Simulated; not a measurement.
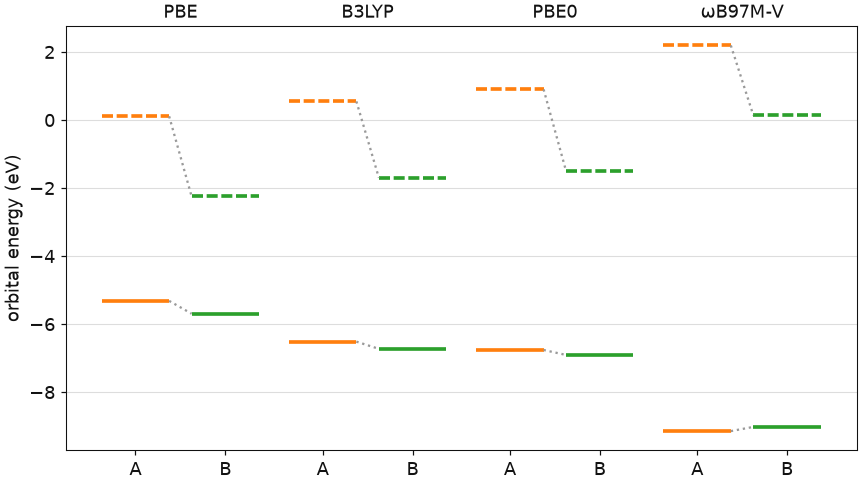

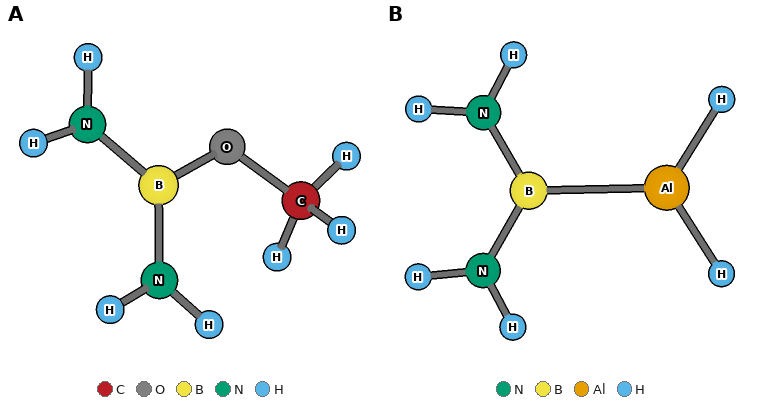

One change: A, CH₇BN₂O (SMILES COB(N)N), becomes B, AlBN₂H₆ (SMILES N[B](N)[AlH2]). CH₃O (bound through O) on B is replaced by AlH₂. HOMO (solid) and LUMO (dashed) computed in def2-TZVPP at PBE0-D4/def2-TZVP geometries, both minima by their frequencies, gas phase. Empty levels above zero depend strongly on the basis.

**What does the change do to HOMO and LUMO?**

PBE: the HOMO falls by 0.38 eV, the LUMO falls by 2.36 eV, and the separation goes from 5.43 to 3.45 eV. B3LYP: the HOMO falls by 0.21 eV, the LUMO falls by 2.24 eV, and the separation goes from 7.06 to 5.03 eV. PBE0: the HOMO falls by 0.15 eV, the LUMO falls by 2.40 eV, and the separation goes from 7.66 to 5.41 eV. ωB97M-V: the HOMO rises by 0.12 eV, the LUMO falls by 2.05 eV, and the separation goes from 11.34 to 9.17 eV.

**Do the functionals agree on the effect?**

Not on every direction; the HOMO shift lies between −0.38 and 0.12 eV and the LUMO shift between −2.40 and −2.05 eV, while the separations themselves differ by up to 5.9 eV between functionals.

Caveats: one conformer of each flexible molecule.
